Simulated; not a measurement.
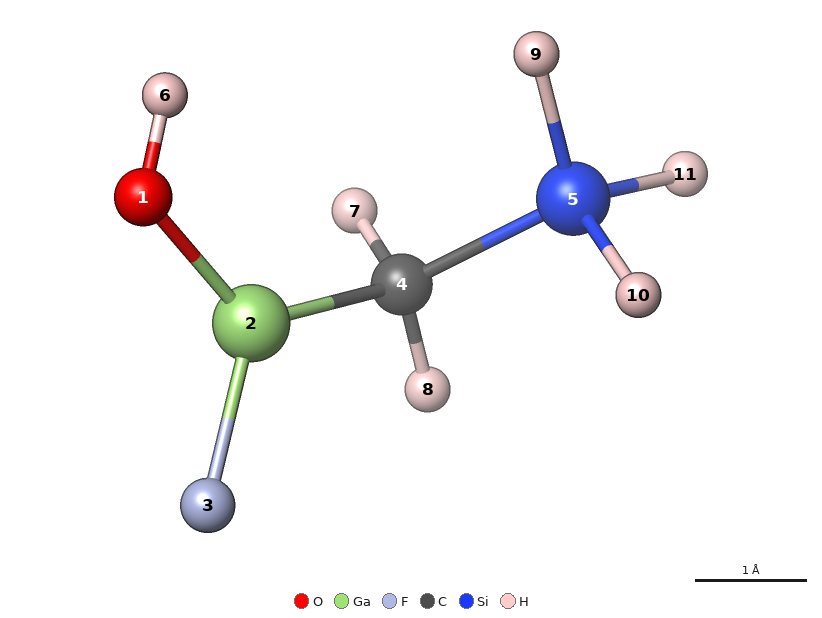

Orthographic view. Atoms fade into the background with distance from the viewer. The geometry was computed by an optimisation with PBE0-D4/def2-TZVP. No frequency run is at hand to confirm it as a minimum.

Give the geometry as a Z-matrix, atoms in numerical order, with these reference atoms: 2 to 1; 3 to 2, 1; 4 to 2, 3, 1; 5 to 4, 2, 3; 6 to 1, 2, 3; 7 to 4, 5, 2; 8 to 4, 7, 5; 9 to 5, 4, 8; 10 to 5, 9, 4; 11 to 5, 10, 9.

```
O  
Ga   1   1.775
F    2   1.751   1   110.8
C    2   1.945   3   119.7   1   179.6
Si   4   1.872   2   113.8   3  -111.4
H    1   0.959   2   114.4   3   178.0
H    4   1.094   5   108.9   2   120.6
H    4   1.093   7   108.2   5  -119.9
H    5   1.488   4   109.5   8   178.4
H    5   1.487   9   108.2   4  -120.2
H    5   1.487  10   108.8   9   117.8
```

The PBE0-D4/def2-TZVP relaxation behind this (11 atoms in its input) took 94 s on 4 threads of Arm Neoverse V2. The host was shared, so the time is rough. The program was a development build.
